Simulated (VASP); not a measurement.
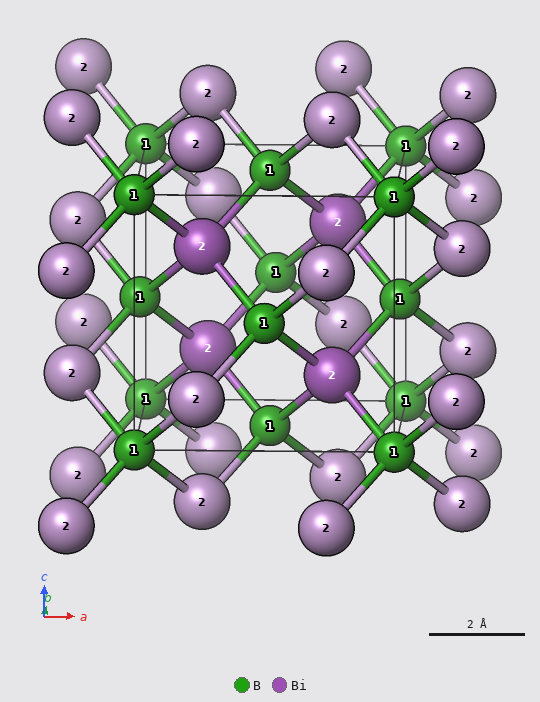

**Figure 1.** The input geometry (ball-and-stick view of the cell 4 times as large as that of the calculation, set on its symmetry axes, seen at an oblique angle; neighbours outside the cell are drawn fainter; atoms are numbered from 1 in the order of the input). Near neighbours in the crystal (not all of them lie inside the picture): B has 4 Bi at 2.39 Å; Bi has 4 B at 2.39 Å.

# BiB: geometry relaxation

BiB (F-43m, 2 atoms in the cell), computed with DFT, plane waves, PAW, settings varied from a LDA run (VASP 6.6.1).

The structure was built on a prototype by a generator. The geometry comes from this level: PBE.

INCAR:
```
ENCUT = 600.000000
SIGMA = 0.020000
EDIFF = 1.00e-07
EDIFFG = -5.00e-03
GGA = CA
PREC = Accurate
IBRION = 2
ISIF = 3
ISMEAR = -1
NBANDS = 16
NELM = 120
NSW = 40
LASPH = .TRUE.
LCHARG = .FALSE.
LWAVE = .FALSE.
LREAL = .FALSE.
ISYM = 1
```

KPOINTS:
```
KPOINTS created by Atomic Simulation Environment
0
Gamma
8 8 8
0 0 0
```

POSCAR:
```
B  Bi
 1.0000000000000000
     0.0000000000000000    2.7600269848436847    2.7600269848436843
     2.7600269848436843    0.0000000000000000    2.7600269848436843
     2.7600269848436843    2.7600269848436847    0.0000000000000000
 B   Bi
   1   1
Cartesian
  0.0000000000000000  0.0000000000000000  0.0000000000000000
  1.3800134924218421  1.3800134924218423  1.3800134924218421
```

Hardware: 1 CPU thread, shared host.

Launched with:
```bash
mpirun -np 1 vasp_std
```

OSZICAR:
```
N       E                     dE             d eps       ncg     rms          rms(c)
DAV:   1     0.135380672695E+03    0.13538E+03   -0.10667E+04   928   0.146E+03
DAV:   2    -0.183245384238E+01   -0.13721E+03   -0.13251E+03   992   0.361E+02
DAV:   3    -0.109003472298E+02   -0.90679E+01   -0.90250E+01  1192   0.881E+01
DAV:   4    -0.111070256048E+02   -0.20668E+00   -0.20662E+00  1152   0.144E+01
DAV:   5    -0.111141413512E+02   -0.71157E-02   -0.71157E-02  1336   0.238E+00    0.367E+00
DAV:   6    -0.104297129580E+02    0.68443E+00   -0.13863E+00  1280   0.801E+00    0.129E+00
DAV:   7    -0.104024836616E+02    0.27229E-01   -0.16237E-01  1080   0.198E+00    0.666E-01
DAV:   8    -0.103933907356E+02    0.90929E-02   -0.19756E-02  1296   0.126E+00    0.103E-01
DAV:   9    -0.103930068089E+02    0.38393E-03   -0.20800E-03  1216   0.482E-01    0.455E-02
DAV:  10    -0.103930164401E+02   -0.96312E-05   -0.25005E-04  1216   0.150E-01    0.185E-02
DAV:  11    -0.103930168839E+02   -0.44381E-06   -0.26119E-05  1384   0.618E-02    0.511E-03
DAV:  12    -0.103930164756E+02    0.40831E-06   -0.16288E-06  1128   0.919E-03    0.125E-03
DAV:  13    -0.103930164873E+02   -0.11731E-07   -0.13210E-07  1096   0.258E-03
   1 F= -.10393016E+02 E0= -.10393014E+02  d E =-.103930E+02
       N       E                     dE             d eps       ncg     rms          rms(c)
DAV:   1    -0.118953943705E+02   -0.15024E+01   -0.31723E+01  1248   0.855E+01    0.641E+00
DAV:   2    -0.106262073328E+02    0.12692E+01   -0.21075E+00  1144   0.280E+01    0.250E+00
DAV:   3    -0.104169045789E+02    0.20930E+00   -0.65934E-01  1272   0.137E+01    0.252E-01
DAV:   4    -0.104186736205E+02   -0.17690E-02   -0.22607E-02  1096   0.133E+00    0.169E-01
DAV:   5    -0.104202577713E+02   -0.15842E-02   -0.49684E-03  1240   0.786E-01    0.672E-02
DAV:   6    -0.104202129962E+02    0.44775E-04   -0.65979E-04  1224   0.275E-01    0.392E-02
DAV:   7    -0.104202221093E+02   -0.91131E-05   -0.23387E-04  1064   0.103E-01    0.544E-03
DAV:   8    -0.104202233995E+02   -0.12902E-05   -0.98998E-06  1208   0.182E-02    0.153E-03
DAV:   9    -0.104202231854E+02    0.21414E-06   -0.10495E-06  1040   0.582E-03    0.885E-04
DAV:  10    -0.104202232280E+02   -0.42663E-07   -0.71882E-08   736   0.178E-03
   2 F= -.10420223E+02 E0= -.10420223E+02  d E =-.272067E-01
       N       E                     dE             d eps       ncg     rms          rms(c)
DAV:   1    -0.105754098997E+02   -0.15519E+00   -0.35851E+00  1240   0.327E+01    0.197E+00
DAV:   2    -0.104518008185E+02    0.12361E+00   -0.21037E-01  1112   0.803E+00    0.819E-01
DAV:   3    -0.104288193687E+02    0.22981E-01   -0.84076E-02  1360   0.456E+00    0.815E-02
DAV:   4    -0.104289039407E+02   -0.84572E-04   -0.22322E-03  1056   0.423E-01    0.557E-02
DAV:   5    -0.104289731203E+02   -0.69180E-04   -0.54328E-04  1264   0.243E-01    0.218E-02
DAV:   6    -0.104289600353E+02    0.13085E-04   -0.46346E-05  1168   0.101E-01    0.102E-02
DAV:   7    -0.104289557520E+02    0.42832E-05   -0.20902E-05  1064   0.287E-02    0.114E-03
DAV:   8    -0.104289557966E+02   -0.44583E-07   -0.92303E-07  1104   0.811E-03
   3 F= -.10428956E+02 E0= -.10428956E+02  d E =-.359393E-01
```

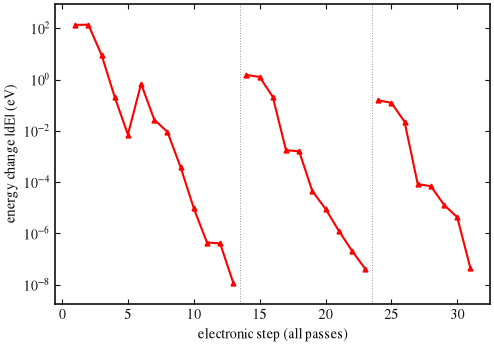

**Figure 2.** Convergence of the self-consistent field: energy change |dE| against the electronic step. Each stretch between dotted lines is the SCF of one geometry step of a relaxation. The 3 ionic steps take 8 to 13 electronic steps each. The density is held fixed in the first few steps, and dE rises again when its update begins.

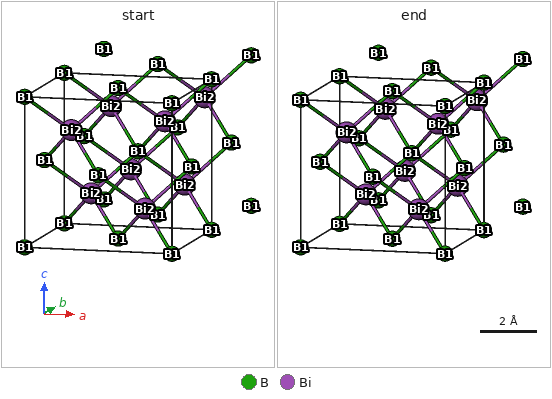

**Figure 3.** Before (left) and after (right) the relaxation, at one scale (ball-and-stick view of the cell 4 times as large as that of the calculation, set on its symmetry axes, repeated 1 × 2 × 1, seen slightly off an axis). The atoms keep their places relative to the cell (all moves are under 0.005 Å). The volume changes by −5.7 %, with a = b = c 5.520 → 5.412 Å (−1.9 %). Distances before and after: B1–Bi2 2.390 → 2.344 Å. The space group stays F-43m (No. 216). (Atoms are counted from 1 in the order of the input.)

Parts of OUTCAR:
```
k-points           NKPTS =     29   k-points in BZ     NKDIM =     29   number of bands    NBANDS=     16

   NELECT =      18.0000    total number of electrons

   dimension x,y,z NGX =    32 NGY =   32 NGZ =   32
   dimension x,y,z NGXF=    64 NGYF=   64 NGZF=   64

  energy-cutoff  :      600.00
  volume of cell :       39.64
      direct lattice vectors                 reciprocal lattice vectors
     0.000000000  2.706239465  2.706239465    -0.184758225  0.184758225  0.184758225
     2.706239465  0.000000000  2.706239465     0.184758225 -0.184758225  0.184758225
     2.706239465  2.706239465  0.000000000     0.184758225  0.184758225 -0.184758225

 k-points in reciprocal lattice and weights: KPOINTS created by Atomic Simulation Env
   0.00000000  0.00000000  0.00000000       0.002
   0.12500000  0.00000000  0.00000000       0.016
   0.25000000  0.00000000  0.00000000       0.016
   0.37500000  0.00000000  0.00000000       0.016
   0.50000000  0.00000000  0.00000000       0.008
   0.12500000  0.12500000  0.00000000       0.012
   0.25000000  0.12500000  0.00000000       0.047
   0.37500000  0.12500000  0.00000000       0.047
   0.50000000  0.12500000  0.00000000       0.047
  -0.37500000  0.12500000  0.00000000       0.047
  -0.25000000  0.12500000  0.00000000       0.047
  -0.12500000  0.12500000  0.00000000       0.023
   0.25000000  0.25000000  0.00000000       0.012
   0.37500000  0.25000000  0.00000000       0.047
   0.50000000  0.25000000  0.00000000       0.047
  -0.37500000  0.25000000  0.00000000       0.047
  -0.25000000  0.25000000  0.00000000       0.023
   0.37500000  0.37500000  0.00000000       0.012
   0.50000000  0.37500000 -0.00000000       0.047
  -0.37500000  0.37500000 -0.00000000       0.023
   0.50000000  0.50000000  0.00000000       0.006
   0.37500000  0.25000000  0.12500000       0.047
   0.50000000  0.25000000  0.12500000       0.094
  -0.37500000  0.25000000  0.12500000       0.047
   0.50000000  0.37500000  0.12500000       0.047
  -0.37500000  0.37500000  0.12500000       0.094
  -0.25000000  0.37500000  0.12500000       0.047
  -0.37500000  0.50000000  0.12500000       0.023
  -0.25000000  0.50000000  0.25000000       0.012

 E-fermi :   7.7800

 k-point     1 :       0.0000    0.0000    0.0000
  band No.  band energies     occupation
      1     -15.6955      2.00000
      2     -15.6955      2.00000
      3     -15.6955      2.00000
      4     -15.5932      2.00000
      5     -15.5932      2.00000
      6      -6.9934      2.00000
      7       7.4848      2.00000
      8       7.4848      2.00000
      9       7.4848      2.00000
     10       8.1738      0.00000
     11      10.3078      0.00000
     12      10.3078      0.00000
     13      10.3078      0.00000
     14      13.6809      0.00000
     15      17.9981      0.00000
     16      17.9981      0.00000

 k-point     2 :       0.1250    0.0000    0.0000
  band No.  band energies     occupation
      1     -15.6943      2.00000
      2     -15.6883      2.00000
      3     -15.6883      2.00000
      4     -15.5929      2.00000
      5     -15.5929      2.00000
      6      -6.7844      2.00000
      7       5.3700      2.00000
      8       7.0993      2.00000
      9       7.0993      2.00000
     10       8.7214      0.00000
     11      10.7660      0.00000
     12      10.7660      0.00000
     13      10.9113      0.00000
     14      14.8988      0.00000
     15      17.1673      0.00000
     16      17.1673      0.00000

 k-point     3 :       0.2500    0.0000    0.0000
  band No.  band energies     occupation
      1     -15.6917      2.00000
      2     -15.6746      2.00000
      3     -15.6746      2.00000
      4     -15.5884      2.00000
      5     -15.5884      2.00000
      6      -6.1828      2.00000
      7       2.7382      2.00000
      8       6.4485      2.00000
      9       6.4485      2.00000
     10       8.4298      0.00000
     11      11.4380      0.00000
     12      11.4380      0.00000
     13      12.2664      0.00000
     14      15.3435      0.00000
     15      16.8935      0.00000
     16      16.8935      0.00000

 k-point     4 :       0.3750    0.0000    0.0000
  band No.  band energies     occupation
      1     -15.6897      2.00000
      2     -15.6672      2.00000
      3     -15.6672      2.00000
      4     -15.5775      2.00000
      5     -15.5775      2.00000
      6      -5.3301      2.00000
      7       0.5558      2.00000
      8       5.9704      2.00000
      9       5.9704      2.00000
     10       8.1710      0.00000
     11      11.6781      0.00000
     12      11.6781      0.00000
     13      13.2322      0.00000
     14      15.3951      0.00000
     15      17.8149      0.00000
     16      17.8149      0.00000

 k-point     5 :       0.5000    0.0000    0.0000
  band No.  band energies     occupation
      1     -15.6891      2.00000
      2     -15.6659      2.00000
      3     -15.6659      2.00000
      4     -15.5712      2.00000
      5     -15.5712      2.00000
      6      -4.8056      2.00000
      7      -0.4255      2.00000
      8       5.8002      2.00000
      9       5.8002      2.00000
     10       8.0831      0.00000
     11      11.6865      0.00000
     12      11.6865      0.00000
     13      13.3766      0.00000
     14      15.8958      0.00000
     15      18.8127      0.00000
     16      18.8127      0.00000

 [... the levels of 23 k-points are left out ...]

 k-point    29 :      -0.2500    0.5000    0.2500
  band No.  band energies     occupation
      1     -15.6880      2.00000
      2     -15.6505      2.00000
      3     -15.6200      2.00000
      4     -15.5922      2.00000
      5     -15.5761      2.00000
      6      -3.7879      2.00000
      7      -0.0759      2.00000
      8       2.6735      2.00000
      9       3.1091      2.00000
     10      10.9069      0.00000
     11      11.3155      0.00000
     12      12.7272      0.00000
     13      13.5378      0.00000
     14      16.7240      0.00000
     15      19.3636      0.00000
     16      20.9372      0.00000

  Total       -0.0017175     -0.0017175     -0.0017175      0.0000000     -0.0000000      0.0000000
  in kB       -0.0694202     -0.0694202     -0.0694202      0.0000000     -0.0000000      0.0000000
  external PRESSURE =      -0.0694202 kB  Pullay stress =       0.0000000 kB

 POSITION                                       TOTAL-FORCE (eV/Angst)
 -----------------------------------------------------------------------------------
      0.00000      0.00000      0.00000         0.000000      0.000000      0.000000
      1.35312      1.35312      1.35312        -0.000000     -0.000000     -0.000000
 -----------------------------------------------------------------------------------
    total drift:                                0.000000      0.000000      0.000000

  FREE ENERGIE OF THE ION-ELECTRON SYSTEM (eV)
  ---------------------------------------------------
  free  energy   TOTEN  =       -10.4289557966 eV

  energy  without entropy=      -10.4289557937  energy(sigma->0) =      -10.42895580
```

CONTCAR:
```
B  Bi
   1.00000000000000
     0.0000000000000000    2.7062394654864859    2.7062394654864854
     2.7062394654864854    0.0000000000000000    2.7062394654864854
     2.7062394654864854    2.7062394654864859    0.0000000000000000
  B               Bi
     1     1
Direct
     0.0000000000000000    0.0000000000000000    0.0000000000000000
     0.2500000000000000    0.2500000000000000    0.2500000000000000

  0.00000000E+00  0.00000000E+00  0.00000000E+00
  0.00000000E+00  0.00000000E+00  0.00000000E+00
```

Results in brief:

| quantity | value |
| --- | --- |
| outcome | converged |
| space group (tolerance 0.01 Å) | F-43m (216) |
| electrons treated | 18 |
| free energy | −10.4290 eV |
| Fermi energy | 7.780 eV |
| pressure | −0.01 GPa |
| final volume | 39.64 Å³ |
| largest force (length of the vector) at the end | under 0.001 eV/Å |
| final cell | a = 3.827 Å, b = 3.827 Å, c = 3.827 Å, α = 60.00°, β = 60.00°, γ = 60.00° |
| wall time | 63 s |
| peak memory | 0.18 GiB |

Remarks:

Settings chosen away from the usual ones: ISYM = 1. Spin–orbit coupling is left out, which matters for Bi. The volume changed by more than 5 % on the plane waves of the start, so the result carries a basis error; a second relaxation from the end is advised.

Hardware used: one MPI rank of Intel Xeon Platinum 8488C. The machine was shared with other jobs.
